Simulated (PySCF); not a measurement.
## Geometry relaxation, with input and output: Ge2H4O

Ge2H4O, multiplicity 3, SMILES [OH][Ge][GeH3], computed with PBE0-D3(BJ)/def2-SVP geometry optimisation, gas phase (PySCF 2.14.0).

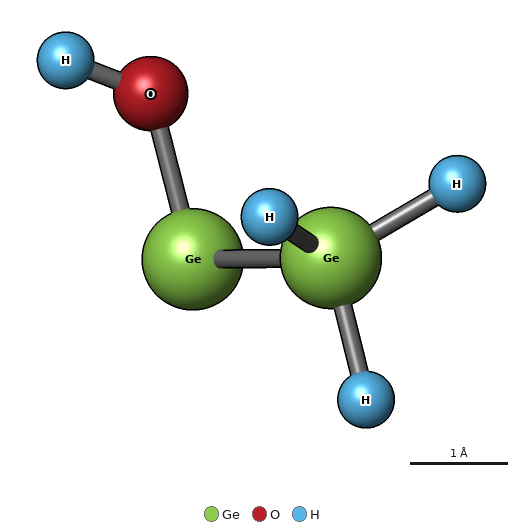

**Figure 1.** The input geometry (ball-and-stick view, seen at a tilt). Sticks mark near contacts. Bond lengths as drawn: Ge–Ge 2.52 Å, Ge–H 1.52 to 1.53 Å, Ge–O 1.77 Å and H–O 0.98 Å.

**The input**
```
{"job": {"xc": "PBE0", "basis": "def2-SVP", "d3": "d3bj", "grid": 2, "kind": "geom", "shake": 0.01}, "charge": 0, "multiplicity": 3}
Ge     1.117604    -0.049847    -1.248005
Ge    -1.084581     0.006126    -0.019317
O      2.196231    -0.410757     0.110471
H     -1.618377    -1.265244     0.617762
H     -1.281595     1.042194     1.093593
H     -2.084347     0.394574    -1.101593
H      2.785683     0.248950     0.524240
```

The first line tells a small driver script what to run in PySCF; the rest is the geometry in Å.

Machine: 1 CPU thread, shared host.

Command:
```bash
OMP_NUM_THREADS=1 python <driver script> task.json out
```

**Log**
```
step   0  E = -4230.39133673  max force = 0.019634
step   1  E = -4230.39887188  max force = 0.007116
step   2  E = -4230.39939226  max force = 0.002134
step   3  E = -4230.39962457  max force = 0.002098
step   4  E = -4230.39967539  max force = 0.000902
step   5  E = -4230.39971078  max force = 0.000473
step   6  E = -4230.39971904  max force = 0.000510
step   7  E = -4230.39972193  max force = 0.000198
optimisation converged
```

**Trajectory as extended XYZ (Å, eV, eV/Å), 8 frames, from step=0 to step=7**
```
7
Properties=species:S:1:pos:R:3:forces:R:3 step=0 energy=-115114.81168
Ge    1.1176   -0.0498   -1.2480   -0.6120   0.2011   0.1671
Ge   -1.0846    0.0061   -0.0193   -0.3672   0.3309  -0.2454
O     2.1962   -0.4108    0.1105    1.0096  -0.0255   0.7741
H    -1.6184   -1.2652    0.6178    0.2176  -0.6285   0.0394
H    -1.2816    1.0422    1.0936    0.4186   0.3112   0.1261
H    -2.0844    0.3946   -1.1016   -0.1611   0.0663  -0.3825
H     2.7857    0.2490    0.5242   -0.5056  -0.2554  -0.4789
7
Properties=species:S:1:pos:R:3:forces:R:3 step=1 energy=-115115.01672
Ge    1.0632   -0.0614   -1.1251    0.1129  -0.0079   0.3659
Ge   -1.1679    0.0299   -0.0463   -0.1914   0.0627   0.0299
O     2.2597   -0.4523    0.1738   -0.1402  -0.2457  -0.2177
H    -1.5659   -1.3324    0.5623    0.0852  -0.0077  -0.0630
H    -1.2021    1.0858    1.0825    0.0858  -0.0045  -0.0541
H    -2.1728    0.4248   -1.1446    0.0429  -0.0209  -0.0202
H     2.8163    0.2716    0.4744    0.0049   0.2240  -0.0407
7
Properties=species:S:1:pos:R:3:forces:R:3 step=2 energy=-115115.03088
Ge    1.0561   -0.0657   -1.0996   -0.0123   0.0162   0.1097
Ge   -1.1765    0.0332   -0.0422   -0.1005   0.0360  -0.0139
O     2.2657   -0.4646    0.1710    0.0874  -0.0962  -0.0192
H    -1.5548   -1.3379    0.5526    0.0268  -0.0111  -0.0231
H    -1.1894    1.0887    1.0833    0.0256   0.0076  -0.0166
H    -2.1674    0.4270   -1.1519    0.0193  -0.0107   0.0006
H     2.7969    0.2852    0.4641   -0.0461   0.0581  -0.0376
7
Properties=species:S:1:pos:R:3:forces:R:3 step=3 energy=-115115.03720
Ge    1.0522   -0.0696   -1.0685   -0.0663   0.0147  -0.0307
Ge   -1.1912    0.0364   -0.0369    0.0202  -0.0028  -0.0205
O     2.2960   -0.4786    0.1616    0.1079  -0.0045   0.0389
H    -1.5561   -1.3433    0.5431   -0.0194   0.0001   0.0099
H    -1.1942    1.0939    1.0849   -0.0236   0.0045   0.0062
H    -2.1640    0.4279   -1.1605   -0.0025   0.0033  -0.0021
H     2.7878    0.2993    0.4533   -0.0162  -0.0153  -0.0018
7
Properties=species:S:1:pos:R:3:forces:R:3 step=4 energy=-115115.03859
Ge    1.0527   -0.0697   -1.0563   -0.0391   0.0027  -0.0112
Ge   -1.1968    0.0360   -0.0337    0.0381  -0.0101  -0.0170
O     2.3176   -0.4824    0.1543    0.0464   0.0188   0.0089
H    -1.5676   -1.3438    0.5423   -0.0192   0.0037   0.0132
H    -1.2104    1.0956    1.0862   -0.0227   0.0009   0.0081
H    -2.1597    0.4272   -1.1657   -0.0008   0.0043  -0.0064
H     2.7948    0.3031    0.4501   -0.0027  -0.0203   0.0045
7
Properties=species:S:1:pos:R:3:forces:R:3 step=5 energy=-115115.03955
Ge    1.0537   -0.0682   -1.0416    0.0019  -0.0082   0.0206
Ge   -1.2014    0.0341   -0.0296    0.0222  -0.0070  -0.0088
O     2.3430   -0.4838    0.1453   -0.0227   0.0211  -0.0243
H    -1.5877   -1.3432    0.5436   -0.0070   0.0048   0.0084
H    -1.2380    1.0963    1.0880   -0.0086  -0.0030   0.0043
H    -2.1489    0.4253   -1.1752    0.0050   0.0011  -0.0074
H     2.8098    0.3055    0.4467    0.0093  -0.0087   0.0073
7
Properties=species:S:1:pos:R:3:forces:R:3 step=6 energy=-115115.03977
Ge    1.0538   -0.0663   -1.0347    0.0110  -0.0070   0.0193
Ge   -1.2026    0.0329   -0.0283    0.0043  -0.0017  -0.0027
O     2.3507   -0.4829    0.1431   -0.0262   0.0127  -0.0202
H    -1.5970   -1.3424    0.5448   -0.0002   0.0026   0.0031
H    -1.2519    1.0960    1.0883   -0.0011  -0.0024   0.0008
H    -2.1410    0.4236   -1.1819    0.0048  -0.0010  -0.0052
H     2.8186    0.3051    0.4458    0.0074  -0.0032   0.0048
7
Properties=species:S:1:pos:R:3:forces:R:3 step=7 energy=-115115.03985
Ge    1.0540   -0.0642   -1.0301    0.0066  -0.0020   0.0067
Ge   -1.2033    0.0323   -0.0284   -0.0054   0.0015   0.0005
O     2.3523   -0.4817    0.1442   -0.0102   0.0020  -0.0054
H    -1.6012   -1.3418    0.5452    0.0024   0.0002  -0.0006
H    -1.2605    1.0958    1.0876    0.0014  -0.0002  -0.0014
H    -2.1352    0.4217   -1.1879    0.0024  -0.0018  -0.0019
H     2.8245    0.3038    0.4467    0.0028   0.0003   0.0021
```

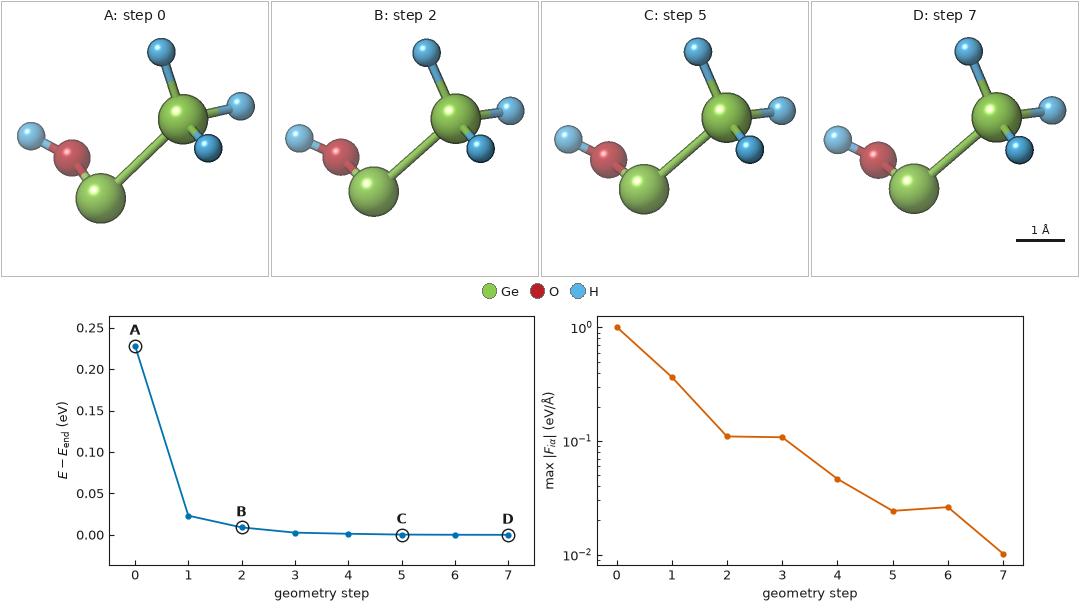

**Figure 2.** Frames of the relaxation (ball-and-stick view, seen at an oblique angle) above the curves, on which the letters mark them (steps are counted from 0).

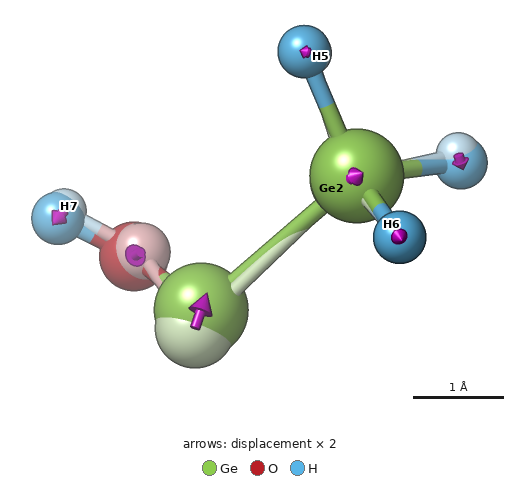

**Figure 3.** Start (faint) and end (solid) with the displacements as pink arrows, magnified 2 times (ball-and-stick view, seen at an oblique angle). The two geometries are laid on each other by the best rigid fit. Ge1 moves most after the best rigid fit: 0.22 Å. By element the largest moves are Ge 0.22 Å, O 0.17 Å, H 0.12 Å. Among the contacts that change: Ge1–Ge2 2.522 → 2.471 Å, Ge1–O3 1.772 → 1.800 Å, Ge2–H4 1.519 → 1.541 Å, O3–H7 0.977 → 0.965 Å. Among the angles that change: Ge2–Ge1–O3 99.4° → 113.8°, Ge1–O3–H7 123.7° → 111.6°, Ge1–Ge2–H4 119.5° → 110.6°. After 7 geometry steps the energy has fallen by 0.228 eV. Largest force component: 1 eV/Å at the start, 0.01 eV/Å at the end. (Atoms are counted from 1 in the order of the input.)

**Summary**

| quantity | value |
| --- | --- |
| outcome | converged |
| total energy | −4230.399722 hartree |
| ⟨S²⟩ | 2.004 |
| dipole moment | 1.48 D |
| point group | C1 |
| wall time | 62 s |
| peak memory | 0.46 GiB |

Hardware: one thread of Arm Neoverse V1. The machine was shared with other jobs.
